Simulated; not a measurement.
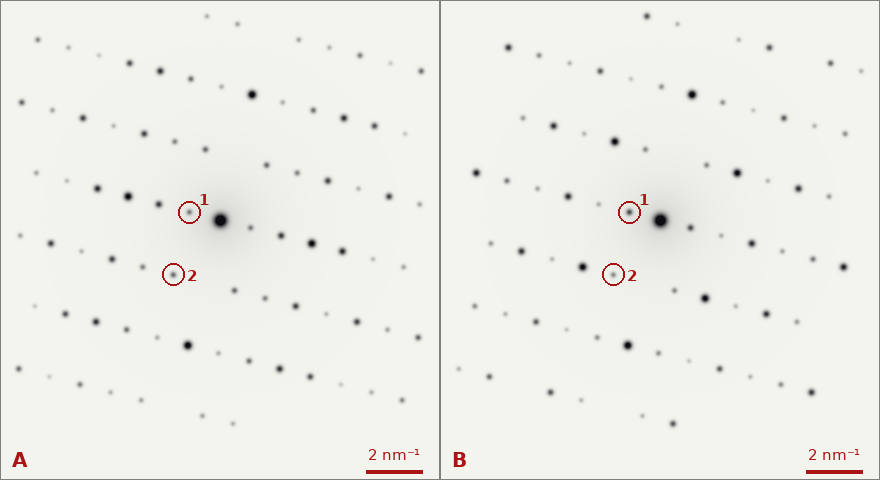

Kinematic electron diffraction patterns (300 kV, B = 0.5 Å², same scale) along [010] of the run's own cell, for the start and the end of one relaxation of As2I with DFT, PAW plane waves, r2scan. k mesh 8×8×4. The start is a generated model structure, and the relaxation ends in the nearest stationary point of its symmetry, not necessarily the ground state. Spot 1 is 0 0 -1 and spot 2 is -1 0 -1 in both.

Start structure:

```yaml
crystal:
  lattice:
    - [4.30503, 0.00000, 0.00000]
    - [0.00000, 4.30503, 0.00000]
    - [0.00000, 0.00000, 8.81728]
  atoms:
    - { symbol: As, position: [0.00000, 0.50000, 0.33000] }
    - { symbol: As, position: [0.50000, 0.00000, 0.67000] }
    - { symbol: As, position: [0.00000, 0.00000, 0.00000] }
    - { symbol: As, position: [0.50000, 0.50000, 0.00000] }
    - { symbol: I, position: [0.00000, 0.50000, 0.73500] }
    - { symbol: I, position: [0.50000, 0.00000, 0.26500] }
```

> Which pattern belongs to the start structure, and which to the relaxed one?

A is the start: its cell gives d(1) = 8.817 Å, d(2) = 3.869 Å and an angle of 64.0°. The spot positions hardly differ, so the intensities decide: those computed from the start structure match A, and B is the relaxed structure.

> Name reflections whose intensity changes strongly on relaxation.

1 0 -4 goes from 0.66 to 29 % of the strongest spot; 0 0 4 goes from 34 to 1.5 % of the strongest spot; 1 0 -2 goes from 4.4 to 73 % of the strongest spot.

> What did the relaxation do to the structure and the energy?

The cell was held fixed; with the mean shift removed, the atoms moved by up to 1.41 Å relative to the cell; the space group stayed P4/nmm (No. 129); the free energy fell by 870 meV an atom.

The run behind this (6 atoms in its input) needed 6.3 min on 2 threads of Arm Neoverse V1, with a peak memory of 1.1 GiB. Command: `dft run input.yaml --threads 2 --pin off --max-ram 2560MiB --backend cpu --events-out ev --progress --plain --runs-dir out`. The host was shared, and the program was a development build.
